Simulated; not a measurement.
# KAg (built on the sites of a database entry of CsAu): cost and accuracy of phonon frequencies, part 2 of 4

Wanted: the same phonon run on KAg (built on the sites of a database entry of CsAu) at several levels of theory.

DFT PBEsol, scalar-relativistic, plane waves, PAW (the session's first sound run).

So far. Step 4 (Tight relaxation): The forces vanish by symmetry and the pressure is 0.009 GPa, within the tolerances set. The cell now holds 31.60 Å³/atom.

The structure was built from a prototype and need not be the compound's stable phase.

### Step 5. Phonons at this level, cutoff 420 eV, level PBEsol, PAW

Phonons at the base level, against which the other rungs are read.

Contents of input.yaml:

```yaml
crystal:
  lattice:
    - [3.9830817491, 0.0, 0.0]
    - [0.0, 3.9830817491, 0.0]
    - [0.0, 0.0, 3.9830817491]
  atoms:
    - { symbol: K, position: [0.5, 0.5, 0.5] }
    - { symbol: Ag, position: [0.0, 0.0, 0.0] }
kpoints:
  mp_grid: { grid: [10, 10, 10] }
hamiltonian:
  xc: pbesol
scf:
  occupations: { method: methfessel_paxton, width: 0.2 }
output:
  eigenvalues: true
phonons:
  method: dfpt
  qmesh: [2, 2, 2]
  temperatures: { t_max: 1000, t_step: 50 }
  qpath:
    path:
      - [[0.0, 0.0, 0.0], [0.0, 0.5, 0.0], [0.5, 0.5, 0.0], [0.0, 0.0, 0.0], [0.5, 0.5, 0.5], [0.0, 0.5, 0.0]]
      - [[0.5, 0.5, 0.5], [0.5, 0.5, 0.0]]
    npoints: 10
```

Run with:

```
$ dft run input.yaml --threads 8 --pin off --max-ram 14336MiB --backend cpu --events-out ev --progress --plain --runs-dir out
```

Numbers of over 12 decimals in the logs are rounded to 6 here.

Log:

```text
[...]
Crystal: 2 atoms, lattice volume = 63.191 Å³
Basis set: ecut = 420 eV, 1237 PW (Γ), exchange–correlation on 54×54×54 points (8 copies of the dense FFT grid, shifted against one another)
Bands: 18, of which v1, the nominal top of the filled ones, is band 14 counted from 1 (13 counted from 0)
Symmetry: 48 space group operations
k-points: 56 of 1000
[...]
SCF iter   1: F=—  HF=-9037.830751 eV  |F-HF|=—  |Δ(HF+E_count)|=         —  Δρ=3.09e-3  dr2=4.87e-3  ethr=1.77e-3  ⟨swp⟩=4.9  Hψ=4643  notcnv=0
[...]
SCF iter   8: F=-9037.829768 eV  HF=-9037.829768 eV  |F-HF|=3.64e-12  |Δ(HF+E_count)|=  6.55e-11  S|Δr|=    0.00e0  Δρ=6.33e-8  dr2=2.14e-12  ethr=1.00e-12  ⟨swp⟩=5.4  Hψ=4111  notcnv=0
SCF 1 converged in 8 iterations: F = -9037.829768 eV  dr2 = 2.14e-12
[...]
SCF iter   1: F=—  HF=-9037.829768 eV  |F-HF|=—  |Δ(HF+E_count)|=         —  Δρ=1.93e-7  dr2=8.00e-12  ethr=3.53e-8  ⟨swp⟩=3.2  Hψ=7598  notcnv=0
eigensolver tolerance schedule: the retry pair's looser diagonalisation over-reported the residual by 1235227.69 of it (diagonalisation noise at an unbounded share of the residual, at the tolerance the schedule requests for it); recorded, not acted on — ethr = c·dr2/N_el stays at c = 1.0e-1
[...]
SCF iter   2: F=—  HF=-9037.829768 eV  |F-HF|=—  |Δ(HF+E_count)|=   6.33e-8  S|Δr|=    0.00e0  Δρ=1.53e-7  dr2=7.74e-12  ethr=1.00e-12  ⟨swp⟩=6.3  Hψ=4524  notcnv=0
SCF iter   3: F=-9037.829768 eV  HF=-9037.829768 eV  |F-HF|=3.64e-12  |Δ(HF+E_count)|=    0.00e0  S|Δr|=    0.00e0  Δρ=9.27e-8  dr2=2.29e-12  ethr=1.00e-12  ⟨swp⟩=1.0  Hψ=2242  notcnv=0
SCF 2 converged in 3 iterations: F = -9037.829768 eV  dr2 = 2.29e-12
phonons: the bands overlap, so this run is a metal and interpolates without the dipole-dipole term. If the crystal is really an insulator or semiconductor, its LO-TO splitting is missing
NSCF: frozen V_eff on 56 k-points
[...]
DFPT response loops at q = (0, 0, 0) (fractional): preconditioner auto → Kerker (q_TF=auto, 2.382 Å⁻¹) (partly filled bands, converged f_vac=0.009); β = 1.00, the filter's whole step (`scf.mixing.beta` (0.50) is not read by the response loops under this deck's `scf.mixing.preconditioner`; to damp them name `kerker` or `kerker_dos`, under which they read `scf.mixing.beta`, and type it under 1.00, their step now; both keys bind the ground state too); Broyden in place of MSR1
[...]
SCF converged after 8 iterations
[...]
Free energy (F): -9037.829768 eV
[...]
Internal energy: -9037.830942 eV  (E = F + TS)
E sigma→0 (E₀):  -9037.830061 eV
Entropy (-TS):   0.001174 eV (0.587 meV/atom)
Fermi energy:    6.683354 eV
[...]
--- Band table (eV; the first three rows and the last of 56) ---
  k-point 0: bands = [... 10 lower, 2.8184, 2.9752, 2.9752, 2.9752, 10.9490, 10.9490, 12.6285, 12.6285]
  k-point 1: bands = [... 10 lower, 2.9353, 2.9671, 2.9671, 2.9774, 10.5191, 10.9695, 12.4730, 12.4730]
  k-point 2: bands = [... 10 lower, 2.9463, 2.9463, 2.9832, 3.2884, 9.4500, 11.0264, 12.1466, 12.1466]
  k-point 55: bands = [... 10 lower, 2.7605, 3.1640, 3.1640, 8.1506, 8.1506, 8.1506, 8.4291, 13.1946]
--- Phonons (Γ-DFPT): 2 representative perturbations + reference (Σ response iterations 6) ---
  ASR residual: 9.104e-5 → 0.000e0 eV/Å²; symmetrization residual: 2.777e-6 eV/Å²
  ASR residual per site (eV/Å²): 1.55e-5 9.10e-5
  Γ frequencies (cm⁻¹): 0.00 0.00 0.00 105.33 105.33 105.33
--- Phonons (arbitrary-q DFPT): 4 irreducible q on the 2×2×2 mesh ---
  q = [0.0000, 0.0000, 0.0000] (star 1, of the zone-centre solve; hermiticity 4.74e-6, symmetrization 3.11e-11): 0.00 0.00 0.00 105.33 105.33 105.33
  q = [0.0000, 0.0000, -0.5000] (star 3, 4 solved perturbations in 684 linear systems a pass and spin channel, the states on 216 of 1000 k-point pairs; hermiticity 1.77e-13, symmetrization 2.58e-12): 32.90 55.97 55.97 87.30 87.30 131.70
[...]
q = [-0.5000, -0.5000, -0.5000] (star 1, 2 solved perturbations on 126 of 1000 k-point pairs; hermiticity 2.86e-13, symmetrization 1.06e-11): 32.66 32.66 32.66 120.53 120.53 120.53
  sum rule: each row above includes the acoustic sum rule's correction from the zone centre's row sums; it moved no ω² by more than (0.48 cm⁻¹)²
  mesh force constants: q→R imaginary residual 2.20e-17; ASR residual 9.104e-5 → 0.000e0 eV/Å²; symmetrization residual 1.998e-15 eV/Å²
  interpolated dispersion: 62 rows × 6 modes
  density of states and harmonic sums: on the 16×16×16 q-mesh, interpolated from the force constants of a 2×2×2 supercell (no non-analytic term)
  largest difference from the sums on the solved wave vectors: F 2.60e-1 eV, S 3.25e-4 and C_V 6.53e-5 eV/K
  zero-point energy: 0.026089 eV/cell   skipped modes (ω ≤ 0): 67, of them read as no rigid motion or as one in doubt: 64 (3.706e-1 modes/cell left out, lowest -25.67 cm⁻¹)   left out of the sums: 6.19e-2 of the cell's modes: C_V's classical limit lies that fraction below 3 k_B per atom; for a crystal, a wire or a layer, F and S can be off by more, and a phonons.interpolated_qmesh denser along its periods is the remedy for the sampling
```

It took 25 s on 8 threads of Arm Neoverse V2, shared host; peak memory 0.87 GiB; 3.1 min of CPU time.

This step gave:

```yaml
sum_rule_residual_before_enforcement: 9.10e-5 eV/Å²
lowest_frequency_on_the_path: -25.67 cm⁻¹
point_group: m-3m
highest_frequency_on_the_path_or_at_a_solved_wavevector: 131.7 cm⁻¹
highest_optical_mode_at_the_zone_centre_no_lo_to_term: 105.3 cm⁻¹
lowest_optical_zone_centre_mode: 105.3 cm⁻¹
lowest_mode_on_the_q_mesh_acoustic_modes_at_gamma_apart: -25.67 cm⁻¹
```

Patterns of degenerate modes are one choice out of their space. The modes at Γ (shares of kinetic energy by element, %):

```tsv
mode	frequency (cm⁻¹)	symmetry	K %	Ag %
1	0.0	acoustic	27	73
2	0.0	acoustic	27	73
3	0.0	acoustic	27	73
4	105.3	T1u	73	27
5	105.3	T1u	73	27
6	105.3	T1u	73	27
```

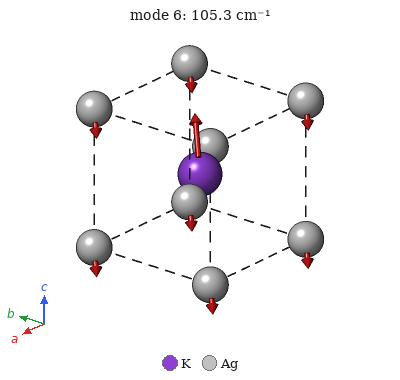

Displacement patterns of mode 6 at Γ; arrows are exaggerated. Some periodic images of atoms are drawn too.

Interpolated from a 2×2×2 q mesh, rough between the solved points. Phonon branches along the path, in cm⁻¹:

```tsv
point	branch 1	branch 2	branch 3	branch 4	branch 5	branch 6
Γ	0	0	0	105	105	105
X	33	56	56	87	87	132
M	-26	-26	58	84	125	125
Γ	0	0	0	105	105	105
R	33	33	33	120	120	120
X	33	56	56	87	87	132
jump to R	33	33	33	120	120	120
M	-26	-26	58	84	125	125
```

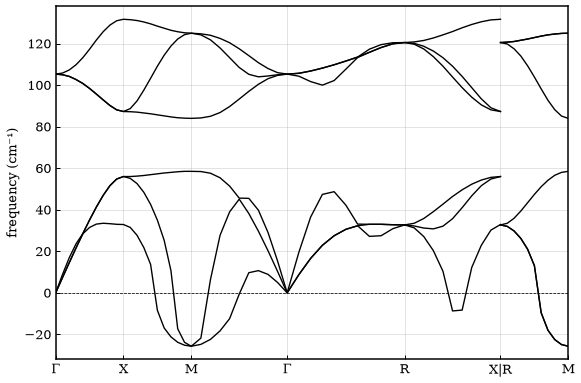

Phonon branches along the path.

Acoustic zeros apart, the lowest mode solved is imaginary, 25.7i cm⁻¹, so the energy falls along it.

### Step 6. Relaxation at the next level, cutoff 420 eV, k-mesh 10×10×10

LDA is the simplest rung. It overbinds, so a smaller cell is to be expected. The cell is relaxed at this level first, starting from the base cell; the level goes from PBEsol, PAW to LDA, PAW.

This step: DFT LDA, scalar-relativistic, plane waves, PAW.

input.yaml, the sections that differ from step 5:

```yaml
hamiltonian:
  xc: lda
output:
  forces: true
  stress: true
  eigenvalues: true
relax:
  adjacent_minimum: "off"
  f_tol: 0.001
  max_steps: 60
  cell: { stress_tol: 0.01 }
# crystal, kpoints, scf: as in step 5
# phonons: removed
```

Log:

```text
[...]
Crystal: 2 atoms, lattice volume = 63.191 Å³
Basis set: ecut = 420 eV, 1237 PW (Γ)
Bands: 18, of which v1, the nominal top of the filled ones, is band 14 counted from 1 (13 counted from 0)
Symmetry: 48 space group operations
[...]
k-points: 56 of 1000
[...]
k-point 55: bands = [... 10 lower, 3.4476, 3.9154, 3.9154, 8.8336, 8.8336, 8.8336, 9.4944, 14.5922]
--- Relaxed structure (5 steps of the walk, 5 accepted, 1 SCFs on fresh bases) ---
[...]
cell:  # Å, volume = 57.1316 Å³
    - [3.851461, 0, 0]
    - [0, 3.851461, 0.0]
    - [0, 0.0, 3.851461]
  atoms:
    - { symbol: K, position: [0.500000, 0.500000, 0.500000] }
    - { symbol: Ag, position: [0, 0, 0] }
[key lines of the parts left out:]
SCF converged after 7 iterations
Free energy (F): -8953.950131 eV
Fermi energy:    7.446953 eV
P = ⅓ Tr σ = -0.0014 GPa (-0.014 kbar)
```

It took 3 s on 8 threads; peak memory 0.4 GiB; 19 s of CPU time.

The steps of the relaxation:

```tsv
step	energy less that of the first step (eV)	largest force component (eV/Å)	pressure (GPa)	volume (Å³)
1	0.0000	0.0000	-1.48	63.19
2	-0.0181	0.0000	-1.03	60.91
3	-0.0305	0.0000	0.28	56.30
4	-0.0312	0.0000	-0.03	57.23
5	-0.0312	0.0000	0.00	57.13
6*	-0.0309	0.0000	0.00	57.13
```

Relaxation steps marked * repeat the geometry before them on a plane-wave basis chosen anew for their cell, so energy and pressure can jump there.

Forces are held to the 48 operations that the run works with; a distortion that breaks them can't arise in this run.

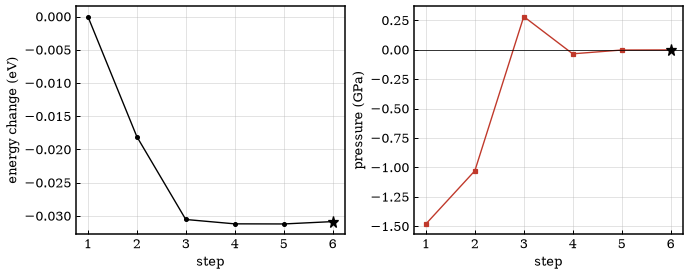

Energy and pressure along the relaxation. Stars mark steps on a basis chosen anew.

```tsv
conventional cell, symmetrised	before	after	change
a (Å)	3.983	3.851	-3.3 %
b (Å)	3.983	3.851	-3.3 %
c (Å)	3.983	3.851	-3.3 %
volume (Å³/atom)	31.60	28.57	-9.6 %
```

Final coordinates:

```xyz
2
Lattice="3.8515 0.0000 0.0000 0.0000 3.8515 0.0000 0.0000 0.0000 3.8515" Properties=species:S:1:pos:R:3 pbc="T T T"
K     1.9257    1.9257    1.9257
Ag    0.0000    0.0000    0.0000
```

Numbers from this step:

- pressure: -0.001398 GPa
- volume per atom: 28.57 Å³

The volume is 28.57 Å³/atom, -9.6 % against the base level.

### Step 7. Phonons at this level, cutoff 420 eV, level LDA, PAW

Phonons at this level's own cell.

Contents of input.yaml:

```yaml
crystal:
  lattice:
    - [3.8514610835, 0.0, 0.0]
    - [0.0, 3.8514610835, 0.0]
    - [0.0, 0.0, 3.8514610835]
  atoms:
    - { symbol: K, position: [0.5, 0.5, 0.5] }
    - { symbol: Ag, position: [0.0, 0.0, 0.0] }
kpoints:
  mp_grid: { grid: [10, 10, 10] }
hamiltonian:
  xc: lda
scf:
  occupations: { method: methfessel_paxton, width: 0.2 }
output:
  eigenvalues: true
phonons:
  method: dfpt
  qmesh: [2, 2, 2]
  temperatures: { t_max: 1000, t_step: 50 }
  qpath:
    path:
      - [[0.0, 0.0, 0.0], [0.0, 0.5, 0.0], [0.5, 0.5, 0.0], [0.0, 0.0, 0.0], [0.5, 0.5, 0.5], [0.0, 0.5, 0.0]]
      - [[0.5, 0.5, 0.5], [0.5, 0.5, 0.0]]
    npoints: 10
```

Log:

```text
[...]
Crystal: 2 atoms, lattice volume = 57.132 Å³
Basis set: ecut = 420 eV, 1141 PW (Γ), exchange–correlation on 54×54×54 points (8 copies of the dense FFT grid, shifted against one another)
Bands: 18, of which v1, the nominal top of the filled ones, is band 14 counted from 1 (13 counted from 0)
Symmetry: 48 space group operations
k-points: 56 of 1000
[...]
k-point 55: bands = [... 10 lower, 3.4476, 3.9154, 3.9154, 8.8336, 8.8336, 8.8336, 9.4944, 14.5922]
[...]
ASR residual: 1.648e-5 → 0.000e0 eV/Å²; symmetrization residual: 6.195e-7 eV/Å²
  ASR residual per site (eV/Å²): 8.87e-6 1.65e-5
  Γ frequencies (cm⁻¹): 0.00 0.00 0.00 116.96 116.96 116.96
--- Phonons (arbitrary-q DFPT): 4 irreducible q on the 2×2×2 mesh ---
[...]
interpolated dispersion: 62 rows × 6 modes
[...]
[key lines of the parts left out:]
SCF converged after 9 iterations
Free energy (F): -8953.950131 eV
Fermi energy:    7.446952 eV
```

Wall time 22 s (8 threads); peak memory 0.8 GiB; 2.6 min of CPU time.

Patterns of degenerate modes are one choice out of their space. Modes at Γ, with each element's share of the kinetic energy:

```tsv
mode	frequency (cm⁻¹)	symmetry	K %	Ag %
1	0.0	acoustic	27	73
2	0.0	acoustic	27	73
3	0.0	acoustic	27	73
4	117.0	T1u	73	27
5	117.0	T1u	73	27
6	117.0	T1u	73	27
```

The highest optical mode at the zone centre (no LO-TO term) is 117.0 cm⁻¹, +11.6 cm⁻¹ against the base run, at a volume -9.6 % from the base. Acoustic zeros apart, the lowest mode solved is imaginary, 34.0i cm⁻¹, so the energy falls along it.

### Step 8. Relaxation at the next level, cutoff 420 eV, k-mesh 10×10×10 (run 2)

PBE is the common GGA; it tends to give cells a little large. The cell is relaxed at this level first, starting from the base cell; the level goes from PBEsol, PAW to PBE, PAW.

This step: DFT PBE, scalar-relativistic, plane waves, PAW.

input.yaml, the sections that differ from step 7:

```yaml
crystal:
  lattice:
    - [3.9830817491, 0.0, 0.0]
    - [0.0, 3.9830817491, 0.0]
    - [0.0, 0.0, 3.9830817491]
  atoms:
    - { symbol: K, position: [0.5, 0.5, 0.5] }
    - { symbol: Ag, position: [0.0, 0.0, 0.0] }
hamiltonian:
  xc: pbe
output:
  forces: true
  stress: true
  eigenvalues: true
relax:
  adjacent_minimum: "off"
  f_tol: 0.001
  max_steps: 60
  cell: { stress_tol: 0.01 }
# kpoints, scf: as in step 7
# phonons: removed
```

Log:

```text
[...]
Crystal: 2 atoms, lattice volume = 63.191 Å³
Basis set: ecut = 420 eV, 1237 PW (Γ), exchange–correlation on 54×54×54 points (8 copies of the dense FFT grid, shifted against one another)
Bands: 18, of which v1, the nominal top of the filled ones, is band 14 counted from 1 (13 counted from 0)
Symmetry: 48 space group operations
[...]
k-points: 56 of 1000
[...]
k-point 55: bands = [... 10 lower, 2.0498, 2.3874, 2.3874, 7.3060, 7.4522, 7.4522, 7.4522, 11.8840]
--- Relaxed structure (6 steps of the walk, 6 accepted, 2 SCFs on fresh bases) ---
[...]
cell:  # Å, volume = 70.1996 Å³
    - [4.125198, 0, 0]
    - [0, 4.125198, 0]
    - [0, 0, 4.125198]
  atoms:
    - { symbol: K, position: [0.500000, 0.500000, 0.500000] }
    - { symbol: Ag, position: [0, 0, 0] }
[key lines of the parts left out:]
SCF converged after 5 iterations
Free energy (F): -9128.167713 eV
Fermi energy:    5.910455 eV
P = ⅓ Tr σ = 0.0000 GPa (0.000 kbar)
```

It took 4.1 s on 8 threads; peak memory 0.43 GiB.

Step by step:

```tsv
step	energy less that of the first step (eV)	largest force component (eV/Å)	pressure (GPa)	volume (Å³)
1	0.0000	0.0000	1.49	63.19
2	-0.0171	0.0000	0.90	65.54
3	-0.0288	0.0000	0.13	69.47
4	-0.0290	0.0000	0.01	70.18
5	-0.0290	0.0000	0.00	70.27
6*	-0.0296	0.0000	-0.01	70.27
7	-0.0296	0.0000	0.00	70.20
8*	-0.0296	0.0000	0.00	70.20
```

Relaxation steps marked * repeat the geometry before them on a plane-wave basis chosen anew for their cell, so energy and pressure can jump there.

The run keeps the 48 symmetry operations that it works with, so distortions that break them were not tested.

```tsv
conventional cell, symmetrised	before	after	change
a (Å)	3.983	4.125	+3.6 %
b (Å)	3.983	4.125	+3.6 %
c (Å)	3.983	4.125	+3.6 %
volume (Å³/atom)	31.60	35.10	+11.1 %
```

The relaxed structure:

```xyz
2
Lattice="4.1252 0.0000 0.0000 0.0000 4.1252 0.0000 0.0000 0.0000 4.1252" Properties=species:S:1:pos:R:3 pbc="T T T"
K     2.0626    2.0626    2.0626
Ag    0.0000    0.0000    0.0000
```

The volume is 35.10 Å³/atom, +11.1 % against the base level.

The cell grew by 11.1 % in volume.

### Step 9. Phonons at this level, cutoff 420 eV, level PBE, PAW

Phonons at this level's own cell.

Contents of input.yaml:

```yaml
crystal:
  lattice:
    - [4.1251979796, 0.0, 0.0]
    - [0.0, 4.1251979796, 0.0]
    - [0.0, 0.0, 4.1251979796]
  atoms:
    - { symbol: K, position: [0.5, 0.5, 0.5] }
    - { symbol: Ag, position: [0.0, 0.0, 0.0] }
kpoints:
  mp_grid: { grid: [10, 10, 10] }
hamiltonian:
  xc: pbe
scf:
  occupations: { method: methfessel_paxton, width: 0.2 }
output:
  eigenvalues: true
phonons:
  method: dfpt
  qmesh: [2, 2, 2]
  temperatures: { t_max: 1000, t_step: 50 }
  qpath:
    path:
      - [[0.0, 0.0, 0.0], [0.0, 0.5, 0.0], [0.5, 0.5, 0.0], [0.0, 0.0, 0.0], [0.5, 0.5, 0.5], [0.0, 0.5, 0.0]]
      - [[0.5, 0.5, 0.5], [0.5, 0.5, 0.0]]
    npoints: 10
```

Log:

```text
[...]
Crystal: 2 atoms, lattice volume = 70.200 Å³
Basis set: ecut = 420 eV, 1357 PW (Γ), exchange–correlation on 60×60×60 points (8 copies of the dense FFT grid, shifted against one another)
Bands: 18, of which v1, the nominal top of the filled ones, is band 14 counted from 1 (13 counted from 0)
Symmetry: 48 space group operations
k-points: 56 of 1000
[...]
k-point 55: bands = [... 10 lower, 2.0498, 2.3874, 2.3874, 7.3060, 7.4522, 7.4522, 7.4522, 11.8840]
[...]
ASR residual: 4.235e-5 → 0.000e0 eV/Å²; symmetrization residual: 5.684e-7 eV/Å²
  ASR residual per site (eV/Å²): 2.07e-5 4.24e-5
  Γ frequencies (cm⁻¹): 0.00 0.00 0.00 92.59 92.59 92.59
--- Phonons (arbitrary-q DFPT): 4 irreducible q on the 2×2×2 mesh ---
[...]
interpolated dispersion: 62 rows × 6 modes
[...]
[key lines of the parts left out:]
SCF converged after 10 iterations
Free energy (F): -9128.167713 eV
Fermi energy:    5.910455 eV
```

It took 26 s on 8 threads; peak memory 0.93 GiB.

Patterns of degenerate modes are one choice out of their space. The modes at Γ (shares of kinetic energy by element, %):

```tsv
mode	frequency (cm⁻¹)	symmetry	K %	Ag %
1	0.0	acoustic	27	73
2	0.0	acoustic	27	73
3	0.0	acoustic	27	73
4	92.6	T1u	73	27
5	92.6	T1u	73	27
6	92.6	T1u	73	27
```

The highest optical mode at the zone centre (no LO-TO term) is 92.6 cm⁻¹, -12.7 cm⁻¹ against the base run, at a volume +11.1 % from the base. Acoustic zeros apart, the lowest mode solved is slightly imaginary, 1.8i cm⁻¹, too near zero to call.

### Step 10. Relaxation at the next level, cutoff 960 eV, k-mesh 10×10×10

BLYP is a GGA built for molecules and tends to give solids large cells. Norm-conserving potentials are used, which need a higher cutoff. The cell is relaxed at this level first, starting from the base cell; the level goes from PBEsol, PAW to BLYP, NC, with a cutoff of 960 eV. More than one thing changes, so a shift can't be laid on one alone.

This step: DFT BLYP, scalar-relativistic, plane waves, norm-conserving pseudopotentials.

Contents of input.yaml:

```yaml
crystal:
  lattice:
    - [3.9830817491, 0.0, 0.0]
    - [0.0, 3.9830817491, 0.0]
    - [0.0, 0.0, 3.9830817491]
  atoms:
    - { symbol: K, position: [0.5, 0.5, 0.5] }
    - { symbol: Ag, position: [0.0, 0.0, 0.0] }
kpoints:
  mp_grid: { grid: [10, 10, 10] }
hamiltonian:
  xc: blyp
  pseudopotentials: { kind: nc }
scf:
  occupations: { method: methfessel_paxton, width: 0.2 }
output:
  forces: true
  stress: true
  eigenvalues: true
relax:
  adjacent_minimum: "off"
  f_tol: 0.001
  max_steps: 60
  cell: { stress_tol: 0.01 }
```

Log:

```text
[...]
Crystal: 2 atoms, lattice volume = 63.191 Å³
Basis set: ecut = 960 eV, 4337 PW (Γ), exchange–correlation on 90×90×90 points (8 copies of the dense FFT grid, shifted against one another)
Bands: 18, of which v1, the nominal top of the filled ones, is band 14 counted from 1 (13 counted from 0)
Symmetry: 48 space group operations
[...]
k-points: 56 of 1000
[...]
k-point 55: bands = [... 10 lower, 1.9190, 2.2136, 2.2136, 6.6574, 7.2892, 7.2892, 7.2892, 11.5571]
--- Relaxed structure (7 steps of the walk, 7 accepted, 2 SCFs on fresh bases) ---
[...]
cell:  # Å, volume = 75.8280 Å³
    - [4.232625, 0, 0]
    - [0, 4.232625, 0.0]
    - [0, 0.0, 4.232625]
  atoms:
    - { symbol: K, position: [0.5, 0.5, 0.5] }
    - { symbol: Ag, position: [0, 0, 0] }
[key lines of the parts left out:]
SCF converged after 5 iterations
Free energy (F): -4979.957140 eV
Fermi energy:    5.705027 eV
P = ⅓ Tr σ = -0.0015 GPa (-0.015 kbar)
```

It took 13 s on 8 threads; peak memory 0.65 GiB.

Relaxation path:

```tsv
step	energy less that of the first step (eV)	largest force component (eV/Å)	pressure (GPa)	volume (Å³)
1	0.0000	0.0000	2.56	63.19
2	-0.0502	0.0000	1.45	67.27
3	-0.0816	0.0000	0.25	73.45
4	-0.0828	0.0000	-0.03	75.28
5	-0.0828	0.0000	0.00	75.06
6*	-0.0847	0.0000	0.09	75.06
7	-0.0849	0.0000	0.02	75.68
8	-0.0849	0.0000	0.00	75.83
9*	-0.0849	0.0000	0.00	75.83
```

Relaxation steps marked * repeat the geometry before them on a plane-wave basis chosen anew for their cell, so energy and pressure can jump there.

The run keeps the 48 symmetry operations that it works with, so distortions that break them were not tested.

```tsv
conventional cell, symmetrised	before	after	change
a (Å)	3.983	4.233	+6.3 %
b (Å)	3.983	4.233	+6.3 %
c (Å)	3.983	4.233	+6.3 %
volume (Å³/atom)	31.60	37.91	+20.0 %
```

Final coordinates:

```xyz
2
Lattice="4.2326 0.0000 0.0000 0.0000 4.2326 0.0000 0.0000 0.0000 4.2326" Properties=species:S:1:pos:R:3 pbc="T T T"
K     2.1163    2.1163    2.1163
Ag    0.0000    0.0000    0.0000
```

The volume is 37.91 Å³/atom, +20.0 % against the base level.

The cell grew by 20.0 % in volume.

[end of part 2 of 4]

[Logs are printed without paths, hosts, clocks, repeated set-up lines and the standing remarks that a program may print on its own settings, such as how far it seeks lower states.]

[Hosts, paths, dates, database ids (printed as entryN), source tags and the programs' standing remarks are cut or masked in the printed files.]
